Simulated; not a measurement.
KCdF₃: single-point calculation

- system: KCdF₃ (5 atoms in the cell)
- method: DFT, PBE, plane waves, PAW, no spin polarisation

The structure was built on a prototype by a generator; it need not be a known phase. The geometry comes from this level: r2SCAN. It belongs to a series of runs on one base structure; here: scf.n_extra_bands = 0. Figures and captions count atoms from 1; the log counts them from 0 in places.

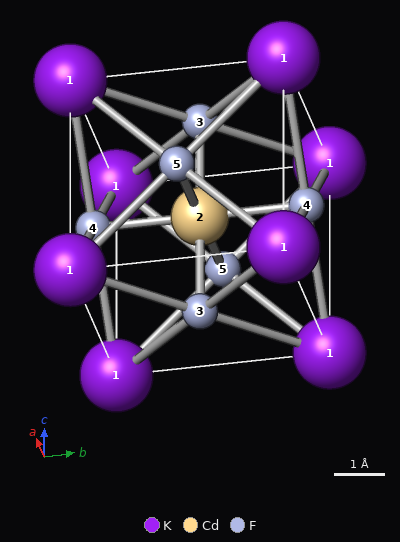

The input geometry (ball-and-stick view of the cell of the calculation, seen at an oblique angle; atoms are numbered from 1 in the order of the input). An atom can appear more than once, as a periodic image.

Input
```yaml
crystal:
  lattice:
    - [4.3857106311, 0.0, 0.0]
    - [0.0, 4.3857106311, 0.0]
    - [0.0, 0.0, 4.3857106311]
  atoms:
    - { symbol: K, position: [0.0, 0.0, 0.0] }
    - { symbol: Cd, position: [0.5, 0.5, 0.5] }
    - { symbol: F, position: [0.5, 0.5, 0.0] }
    - { symbol: F, position: [0.5, 0.0, 0.5] }
    - { symbol: F, position: [0.0, 0.5, 0.5] }
kpoints:
  mp_grid: { grid: [4, 4, 4] }
hamiltonian:
  xc: pbe
scf:
  occupations: { method: fixed }
  n_extra_bands: 0
output:
  forces: true
  stress: true
  eigenvalues: true
```

Launch command:
```bash
dft run input.yaml --threads 4 --pin off --max-ram 4608MiB --backend cpu --events-out ev --progress --plain --runs-dir out
```

Output
```
scf.n_extra_bands = 0 over 25 filled bands (N_el = 50.0): the run solves 26 bands
Engine: dft, aarch64-unknown-linux-gnu
Pseudopotentials: kind: paw
Pseudopotential: K, paw, valence charge 9, recommended cutoff 420 eV (normal), K.paw
Pseudopotential: Cd, paw, valence charge 20, recommended cutoff 420 eV (normal), Cd.paw
Pseudopotential: F, paw, valence charge 7, recommended cutoff 420 eV (normal), F.paw
Functional definition: PBE
  parameter kappa = 0.804
  parameter beta = 0.06672455060314922
  exchange = pbe_x(kappa = kappa, mu = beta*pi^2/3)
  correlation = pbe_c(beta = beta)
Crystal: 5 atoms, lattice volume = 84.357 Å³
Basis set: ecut = 420 eV, 1647 PW (Γ), exchange–correlation on 60×60×60 points (8 copies of the dense FFT grid, shifted against one another)
Bands: 26, of which v1, the nominal top of the filled ones, is band 25 counted from 1 (24 counted from 0)
Symmetry: 48 space group operations
Space group: Pm-3m (ITA 221), of the structure as read, at distance tolerance 4.4e-5 Å
k-points: 10 of 64
Non-local potential: K, projectors of the file, l = 0: 3, l = 1: 2, l = 2: 2
Non-local potential: Cd, projectors of the file, l = 0: 3, l = 1: 2, l = 2: 2, l = 3: 1
Non-local potential: F, projectors of the file, l = 0: 2, l = 1: 2, l = 2: 1
PAW form: soft (Blöchl's): semilocal exchange-correlation on the pseudo side does not see the compensation charge
PAW one-centre angular grid: K, 110 points (default); XC on 64 Gauss nodes
PAW one-centre angular grid: Cd, 590 points (default); XC on 64 Gauss nodes
PAW one-centre angular grid: F, 110 points (default); XC on 64 Gauss nodes
Initial density: superposition of atomic densities (neutral atoms: chi_scale 0, normalization atom), corrected by the library's trained network
Initial wavefunctions: pseudopotential atomic-orbital guess
Functional: x = pbe(κ = 0.804, μ = 0.2195149727645171), c = pbe(β = 0.06672455060314922)
SCF iter   1: F=—  HF=-12221.081255 eV  |F-HF|=—  |Δ(HF+E_count)|=         —  Δρ=5.81e-4  dr2=6.84e-5  ethr=1.77e-3  ⟨swp⟩=4.8  Hψ=916  notcnv=0
preconditioner: auto → Resta (q_TF=auto, 2.501 Å⁻¹)  ε∞=4.6  [insulator: Δε(μ)=3.122 eV  Ē_g=13.831 eV  n_scr=26 (ndim 8)  ℏωp=26.2 eV  f_vac=0.162  ε∞_Penn≈4.6]
SCF iter   2: F=—  HF=-12221.081783 eV  |F-HF|=—  |Δ(HF+E_count)|=   5.28e-4  Δρ=3.98e-4  dr2=8.57e-5  ethr=1.37e-7  ⟨swp⟩=2.7  Hψ=644  notcnv=0
SCF iter   3: F=—  HF=-12221.081840 eV  |F-HF|=—  |Δ(HF+E_count)|=   5.64e-5  Δρ=1.87e-4  dr2=2.09e-5  ethr=1.37e-7  ⟨swp⟩=2.0  Hψ=451  notcnv=0
SCF iter   4: F=—  HF=-12221.081872 eV  |F-HF|=—  |Δ(HF+E_count)|=   3.25e-5  Δρ=1.13e-4  dr2=7.85e-6  ethr=4.18e-8  ⟨swp⟩=2.0  Hψ=460  notcnv=0
SCF iter   5: F=—  HF=-12221.081871 eV  |F-HF|=—  |Δ(HF+E_count)|=   1.01e-6  Δρ=1.32e-5  dr2=3.84e-7  ethr=1.57e-8  ⟨swp⟩=2.0  Hψ=437  notcnv=0
SCF iter   6: F=-12221.081871 eV  HF=-12221.081871 eV  |F-HF|=1.58e-9  |Δ(HF+E_count)|=   4.45e-8  Δρ=3.75e-6  dr2=1.12e-8  ethr=2.00e-10  ⟨swp⟩=3.0  Hψ=1030  notcnv=0
SCF 1 converged in 6 iterations: F = -12221.081871 eV  dr2 = 1.12e-8
  greatest PAW one-centre occupation: 1.001 electrons in one spin orbital (limit 2), on the Cd atom at site 1 (counted from 0), in its partial waves of l = 1
```

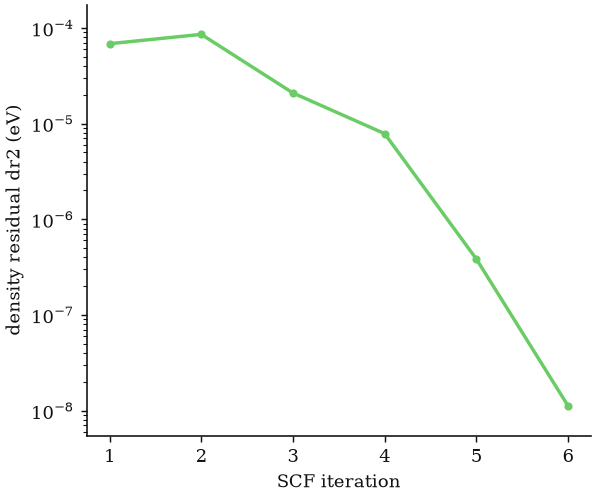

Convergence of the self-consistent field: density residual dr2 against the SCF iteration. The residual falls almost steadily, with no more than small rises.

```
SCF converged after 6 iterations
Free energy (F): -12221.081871 eV
Harris-Foulkes:  -12221.081871 eV  (|F-HF|=1.58e-9)
Internal energy: -12221.081871 eV  (E = F + TS)
E sigma→0 (E₀):  -12221.081871 eV
Fermi energy:    4.053167 eV
--- Per-component energies (eV) ---
  E_band       = -693.879250
  E_kinetic    = 1379.895890
  E_local      = -6473.279626  (includes V_loc(G=0)·N_el)
  E_nonlocal   = 270.087095
  E_hartree    = 2797.559996
  E_xc         = -551.440047
  E_vxc        = -693.416751  (∫ρ·V_xc dr)
  E_paw        = -5469.909935  (= ΣΔE_a)
  E_vpaw       = -772.293449  (= ΣTr[D̂ρ^β])
  E_aug_tail   = 0.006172  (compensation charges beyond the density's cutoff)
  E_ewald      = -4174.001415
  E_smearing   = -0.000000  (= −TS)
  E_closure    = 0.000000  (closes the sum)
  Σ components = -12221.081871   (vs F -12221.081871, Δ=0.00e0)
--- Forces (eV/Å), atoms counted from 1 ---
  atom   1  K     -0.00000000     0.00000000    -0.00000000
  atom   2  Cd     0.00000000    -0.00000000     0.00000000
  atom   3  F      0.00000000     0.00000000     0.00000000
  atom   4  F      0.00000000    -0.00000000    -0.00000000
  atom   5  F      0.00000000     0.00000000    -0.00000000
  max |Σ_I F_I| component: 1.92e-28 eV/Å
--- Stress (GPa, compression-positive) ---
        3.144801       0.000000       0.000000
        0.000000       3.144801       0.000000
        0.000000       0.000000       3.144801
  P = ⅓ Tr σ = 3.1448 GPa (31.448 kbar)
--- Band table (eV; the first three rows and the last of 10) ---
  k-point 0: bands = ["-94.9144", "-56.0338", "-56.0338", "-56.0338", "-23.6524", "-16.9194", "-16.6217", "-16.6217", "-7.1138", "-7.1138", "-7.1138", "-1.0078", "-1.0078", "-1.0078", "-0.5599", "-0.5599", "0.6411", "0.6411", "0.6411", "2.2281", "2.2281", "2.2281", "2.2910", "2.2910", "2.2910", "7.1738"]
  k-point 1: bands = ["-94.9144", "-56.0340", "-56.0338", "-56.0338", "-23.6497", "-16.8763", "-16.6281", "-16.6203", "-7.1233", "-7.1073", "-7.1073", "-1.6057", "-1.1172", "-1.1172", "-1.0061", "-0.5594", "0.7117", "0.7117", "1.4359", "2.1613", "2.2226", "2.2359", "2.2359", "2.3463", "2.3463", "8.1423"]
  k-point 2: bands = ["-94.9144", "-56.0341", "-56.0338", "-56.0338", "-23.6471", "-16.8315", "-16.6355", "-16.6189", "-7.1327", "-7.1007", "-7.1007", "-2.2247", "-1.2143", "-1.2143", "-1.0043", "-0.5587", "0.7660", "0.7660", "1.6251", "2.0972", "2.2216", "2.2216", "2.3459", "2.4298", "2.4298", "9.6984"]
  k-point 9: bands = ["-94.9144", "-56.0341", "-56.0341", "-56.0341", "-23.6393", "-16.6324", "-16.6324", "-16.6324", "-7.1810", "-7.1810", "-7.1810", "-2.4211", "-2.4211", "-1.4405", "-1.4405", "-1.4405", "-1.0626", "2.1654", "2.1654", "2.1654", "2.6420", "2.6420", "2.6420", "4.0532", "4.0532", "11.8146"]
```

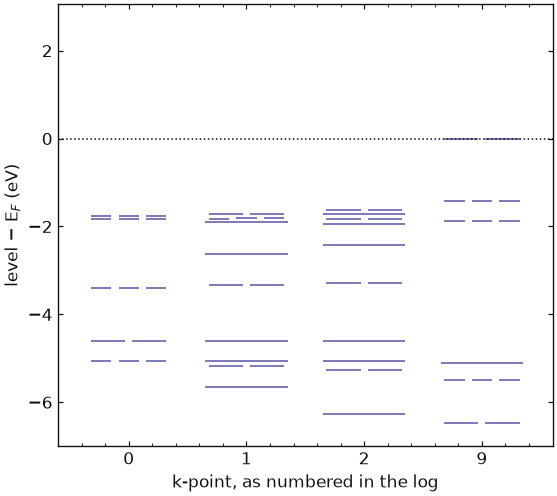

Kohn–Sham levels near the Fermi level (dotted) at the few k-points that the log prints; levels within 0.02 eV of each other stand side by side. Among these points the highest filled and lowest empty levels are 3.12 eV apart, which is the gap on the mesh.

Summary

| quantity | value |
| --- | --- |
| outcome | converged |
| space group (tolerance 0.01 Å) | Pm-3m (221) |
| electrons treated | 50 |
| free energy | −12221.0819 eV |
| Fermi energy | 4.053 eV |
| gap on the k-point mesh | 3.12 eV |
| pressure | 3.14 GPa |
| largest force (length of the vector) | under 0.001 eV/Å |
| hardware | 4 threads of Arm Neoverse V1, 112 GiB of memory available, shared host |
| wall time | 0.65 s (CPU time 1.8 s) |
| peak memory | 0.34 GiB |

Notes

Settings chosen away from the usual ones: scf.n_extra_bands = 0.
